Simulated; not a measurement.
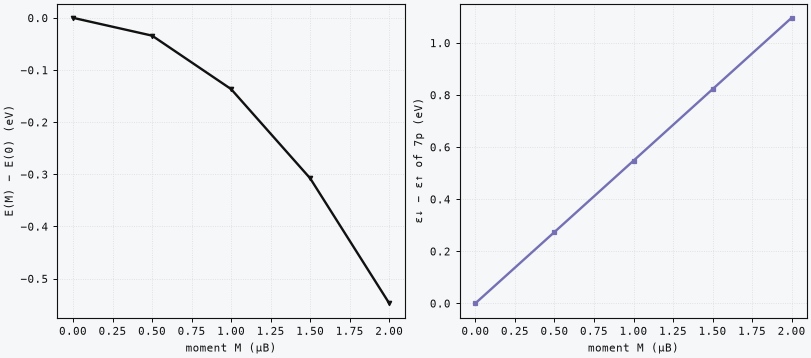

For Lv in [Rn] 5f14 6d10 7s2 7p4, the spin moment of the 7p shell is fixed at a series of values. Computed with the in-house radial solver: scalar-relativistic Kohn-Sham, PBE, spin-polarised, spherical densities, finite nucleus. The plot shows the energy and the exchange splitting.

Q: What is the spin-polarisation energy, and which exchange integral follows?

A: The energy falls with the moment, to −0.547 eV at M = 2 μB, the largest moment run, in line with Hund's first rule (at fractional spins the functional's fractional-spin error adds to the fall). A fit E = −I M²/4 gives an exchange integral I of about 0.55 eV, and the exchange splitting grows nearly in proportion to M, to 1.10 eV (0.55 eV per μB).

Run times: 5 timed runs behind this took 0.49 s of wall time each, on one thread (processor not recorded).
